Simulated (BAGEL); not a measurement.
**CH4AlNO (SMILES N[C](=O)[AlH2]) at 4 levels**

We compute a comparison of 4 runs (B3LYP/6-31G*, B3LYP/cc-pVDZ, PBE0/cc-pVDZ, RI-MP2/cc-pVDZ) of CH4AlNO. 

Program for the calculation: BAGEL 1.2.2.

1 further run of the same task is left out (set aside as unsound or not needed).

## (1) The molecule

CH4AlNO has 8 atoms, charge 0, and is taken as a singlet. SMILES: `N[C](=O)[AlH2]`. The coordinates come from a PBE0-D4/def2-TZVP relaxation. This is one conformer, not always the lowest.

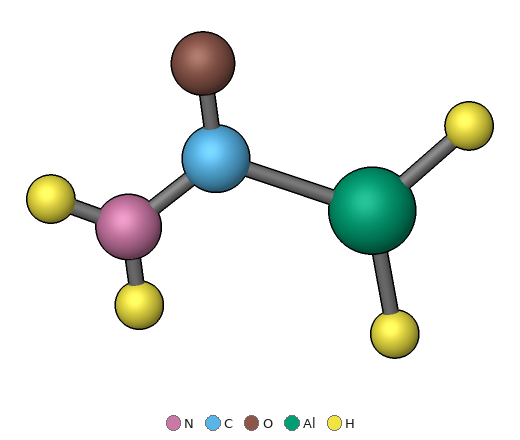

Viewed from a chosen angle; nitrogen pink, carbon blue, oxygen brown, aluminium teal, hydrogen yellow.

## (2) A single-point energy at B3LYP/6-31G(d) (density fitting with qzvpp-jkfit, spherical functions) (run 1)

Contents of calc.json:

```json
{ "bagel" : [

{
  "title" : "molecule",
  "basis" : "6-31gs.json",
  "df_basis" : "qzvpp-jkfit",
  "angstrom" : "true",
  "geometry" : [
    { "atom" : "N", "xyz" : [    0.485000,    0.783600,    1.120300 ] },
    { "atom" : "C", "xyz" : [   -0.361200,    0.556400,    0.082300 ] },
    { "atom" : "O", "xyz" : [   -1.264800,    1.333400,   -0.188100 ] },
    { "atom" : "Al", "xyz" : [   -0.166600,   -1.082600,   -1.070200 ] },
    { "atom" : "H", "xyz" : [    1.228100,    0.145700,    1.341300 ] },
    { "atom" : "H", "xyz" : [    0.368500,    1.613300,    1.684600 ] },
    { "atom" : "H", "xyz" : [   -1.194900,   -1.277800,   -2.250500 ] },
    { "atom" : "H", "xyz" : [    0.998000,   -2.129000,   -0.775700 ] }
  ]
},
{ "title" : "ks", "xc_func" : "b3lyp" },
{ "title" : "print", "file" : "orbitals.molden", "orbitals" : "true" }

]}
```

The basis set 6-31G* is read from a file made from the Basis Set Exchange's data (not shown).

Run with:

```
$ BAGEL_NUM_THREADS=1 BAGEL calc.json > calc.out
```

What it wrote:

```text
* using 1 threads per process

  ===============================================================
  ===============================================================

  *** Geometry ***

  { "atom" : "N", "xyz" : [      0.916517,      1.480789,      2.117060 ] },
  { "atom" : "C", "xyz" : [     -0.682569,      1.051444,      0.155524 ] },
  { "atom" : "O", "xyz" : [     -2.390126,      2.519761,     -0.355457 ] },
[... 4 lines of this table left out ...]
  { "atom" : "H", "xyz" : [      1.885947,     -4.023227,     -1.465861 ] },

  Number of auxiliary basis functions:      429

  Since a DF basis is specified, we compute 2- and 3-index integrals:
    o Being stored without compression. Storage requirement is 0.016 GB

  Number of basis functions:       68
  Number of electrons      :       38

    * METHOD: MOLECULE                             0.17

  *** Kohn-Sham DFT ***

    * Removing 13632 points whose weight is below 1.00e-10
    * Grid points: 105616

  === Nuclear Repulsion ===
   140.2311292414

       - DIIS with orbital gradients will be used.

  === KS iteration (b3lyp / 6-31gs.json) ===
      0       -382.99054911          0.14687424           0.26
      1       -364.00881363          0.12264575           0.25
      2       -285.66864085          0.20787159           0.25
[... 19 lines of this table left out ...]
     22       -412.89854379          0.00000001           0.25
    * SCF iteration converged.

    * Permanent dipole moment:
           (   -1.022642,     0.457881,    -0.651530) a.u.

    * METHOD: KS                                   6.30

    * METHOD: PRINT                                0.01

  ===============================================================
```

Run time: 6.6 s. Hardware: 1 thread of Arm Neoverse V1, shared host; peak memory 0.35 GiB.

## (3) A single-point energy at B3LYP/cc-pVDZ (density fitting with qzvpp-jkfit) (run 2)

Contents of calc.json:

```json
{ "bagel" : [

{
  "title" : "molecule",
  "basis" : "cc-pvdz.json",
  "df_basis" : "qzvpp-jkfit",
  "angstrom" : true,
  "geometry" : [
    { "atom" : "N", "xyz" : [       0.485000,       0.783600,       1.120300 ] },
    { "atom" : "C", "xyz" : [      -0.361200,       0.556400,       0.082300 ] },
    { "atom" : "O", "xyz" : [      -1.264800,       1.333400,      -0.188100 ] },
    { "atom" : "Al", "xyz" : [      -0.166600,      -1.082600,      -1.070200 ] },
    { "atom" : "H", "xyz" : [       1.228100,       0.145700,       1.341300 ] },
    { "atom" : "H", "xyz" : [       0.368500,       1.613300,       1.684600 ] },
    { "atom" : "H", "xyz" : [      -1.194900,      -1.277800,      -2.250500 ] },
    { "atom" : "H", "xyz" : [       0.998000,      -2.129000,      -0.775700 ] }
  ]
},

{
  "title" : "ks",
  "xc_func" : "b3lyp"
},

{
  "title" : "print",
  "file" : "orbitals.molden",
  "orbitals" : true
}

]}
```

The basis set cc-pVDZ is read from a file made from the Basis Set Exchange's data (not shown).

Run with:

```
$ BAGEL_NUM_THREADS=1 BAGEL calc.json > calc.out
```

What it wrote:

```text
* using 1 threads per process

  ===============================================================
  ===============================================================

  *** Geometry ***

  { "atom" : "N", "xyz" : [      0.916517,      1.480789,      2.117060 ] },
  { "atom" : "C", "xyz" : [     -0.682569,      1.051444,      0.155524 ] },
  { "atom" : "O", "xyz" : [     -2.390126,      2.519761,     -0.355457 ] },
[... 4 lines of this table left out ...]
  { "atom" : "H", "xyz" : [      1.885947,     -4.023227,     -1.465861 ] },

  Number of auxiliary basis functions:      429

  Since a DF basis is specified, we compute 2- and 3-index integrals:
    o Being stored without compression. Storage requirement is 0.022 GB

  Number of basis functions:       80
  Number of electrons      :       38

    * METHOD: MOLECULE                             0.18

  *** Kohn-Sham DFT ***

    * Removing 13632 points whose weight is below 1.00e-10
    * Grid points: 105616

  === Nuclear Repulsion ===
   140.2311292414

       - DIIS with orbital gradients will be used.

  === KS iteration (b3lyp / cc-pvdz.json) ===
      0       -382.16409935          0.11294779           0.30
      1       -361.07036353          0.13545134           0.29
      2       -284.25950518          0.18601588           0.29
[... 15 lines of this table left out ...]
     18       -412.93050467          0.00000000           0.30
    * SCF iteration converged.

    * Permanent dipole moment:
           (   -1.007838,     0.432095,    -0.657858) a.u.

    * METHOD: KS                                   6.13

    * METHOD: PRINT                                0.02

  ===============================================================
```

Wall time 6.6 s (1 thread of Arm Neoverse V1, shared host); peak memory 0.4 GiB.

Run 3 isn't shown in full; the table further down has it.

## (4) The energy at RI-MP2/cc-pVDZ (density fitting with qzvpp-jkfit) (run 4)

Contents of input.json:

```json
{ "bagel" : [

{
  "title" : "molecule",
  "basis" : "cc-pvdz.json",
  "df_basis" : "qzvpp-jkfit",
  "angstrom" : true,
  "geometry" : [
    { "atom" : "N", "xyz" : [       0.485000,       0.783600,       1.120300 ] },
    { "atom" : "C", "xyz" : [      -0.361200,       0.556400,       0.082300 ] },
    { "atom" : "O", "xyz" : [      -1.264800,       1.333400,      -0.188100 ] },
    { "atom" : "Al", "xyz" : [      -0.166600,      -1.082600,      -1.070200 ] },
    { "atom" : "H", "xyz" : [       1.228100,       0.145700,       1.341300 ] },
    { "atom" : "H", "xyz" : [       0.368500,       1.613300,       1.684600 ] },
    { "atom" : "H", "xyz" : [      -1.194900,      -1.277800,      -2.250500 ] },
    { "atom" : "H", "xyz" : [       0.998000,      -2.129000,      -0.775700 ] }
  ]
},

{
  "title" : "hf"
},

{
  "title" : "mp2",
  "ncore" : 8
}

]}
```

The basis set cc-pVDZ is read from a file made from the Basis Set Exchange's data (not shown).

Run with:

```
$ BAGEL_NUM_THREADS=1 BAGEL input.json > input.out
```

What it wrote:

```text
* using 1 threads per process

  ===============================================================
  ===============================================================

  *** Geometry ***

  { "atom" : "N", "xyz" : [      0.916517,      1.480789,      2.117060 ] },
  { "atom" : "C", "xyz" : [     -0.682569,      1.051444,      0.155524 ] },
  { "atom" : "O", "xyz" : [     -2.390126,      2.519761,     -0.355457 ] },
[... 4 lines of this table left out ...]
  { "atom" : "H", "xyz" : [      1.885947,     -4.023227,     -1.465861 ] },

[... 23 lines left out ...]
    * SCF iteration converged.
[... 1 line left out ...]
    * Permanent dipole moment:
[... 2 lines left out ...]
    * METHOD: HF                                   0.76

  *** RHF ***

  === Nuclear Repulsion ===
   140.2311292414

      * DIIS with orbital gradients will be used.

  === RHF iteration (cc-pvdz.json) ===
      0       -411.42453832          0.00000000           0.04
    * SCF iteration converged.

    * Permanent dipole moment:
           (   -1.140671,     0.665043,    -0.600184) a.u.

  === DF-MP2 calculation ===

    * freezing 8 orbitals
    * 3-index integral transformation done
    * assembly done

      MP2 correlation energy:   -0.5433615456      0.03

      MP2 total energy:       -411.9678998675

    * METHOD: MP2                                  0.12

  ===============================================================
```

Wall time 1.2 s (1 thread of Arm Neoverse V1, shared host); peak memory 0.1 GiB.

## (5) Overview of the runs

```tsv
run	level	frozen core orbitals	energy (Eh)	dipole moment (D)	HOMO energy (eV)	LUMO energy (eV)	wall time
1	B3LYP/6-31G* (density fitting with qzvpp-jkfit, spherical functions)	–	-412.898544	3.29	-6.02	-2.10	6.6 s
2	B3LYP/cc-pVDZ (density fitting with qzvpp-jkfit)	–	-412.930505	3.25	-6.06	-2.12	6.6 s
3	PBE0/cc-pVDZ (density fitting with qzvpp-jkfit)	–	-412.602767	3.29	-6.33	-1.93	7.2 s
4	RI-MP2/cc-pVDZ (density fitting with qzvpp-jkfit)	8	-411.967900	–	–	–	1.2 s
```

## (6) What came out

```
                                          quantity          value
                               run 4: total energy  -411.96790 Eh
run 4: correlation energy (8 core orbitals frozen)     -543.4 mEh
```

What this shows: Over runs 1, 2, 3 the dipole moment (its size) runs from 3.25 D (B3LYP/cc-pVDZ) to 3.29 D (B3LYP/6-31G*). Over runs 1, 2, 3 the HOMO–LUMO gap runs from 3.92 eV (B3LYP/6-31G*) to 4.40 eV (PBE0/cc-pVDZ). The two ends differ in method and basis. Totals of different functionals can't be ranked against each other. All runs together took 22 s, the longest 7.2 s.
